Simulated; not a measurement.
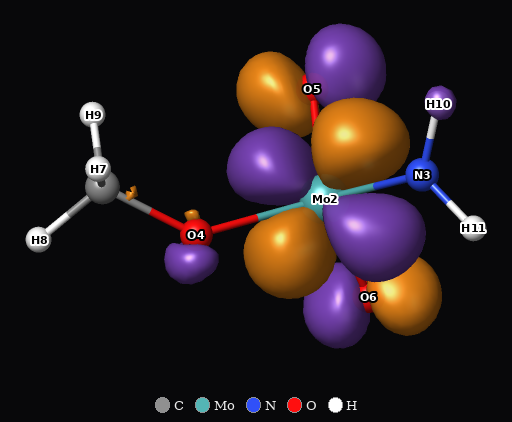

Figure. CH₅MoNO₃. The LUMO at ±0.15 Å⁻³ᐟ² (orange and purple are the two phases), seen from one side.

Geometry: PBE0-D4/def2-SVP; core potentials replace the inner electrons of Mo.

Method: isolated molecule in a Gaussian basis; Kohn-Sham density functional theory, functional PBE0.

```xyz
11

C    -0.4526    0.2185   -1.9993
Mo    0.2744    0.5410    0.9413
N     0.5178   -1.1584    1.8109
O     0.4008    0.3596   -0.9014
O    -1.2638    1.1001    1.3219
O     1.4741    1.5873    1.4776
H    -0.5200   -0.8420   -2.2961
H    -0.0508    0.7919   -2.8503
H    -1.4682    0.5871   -1.7725
H    -0.2474   -1.7677    2.0863
H     1.4011   -1.4743    2.2020
```

> Where does this orbital lie, and at what energy?

By Hirshfeld shares it lies mainly on Mo2 (about 55 %), O5 (about 20 %) and O6 (about 15 %). Its energy is −1.95 eV.

The run behind this (11 atoms in its input) took 6.6 s of wall time on 2 threads of Arm Neoverse V2. The host was shared with other jobs. The program was a development build.
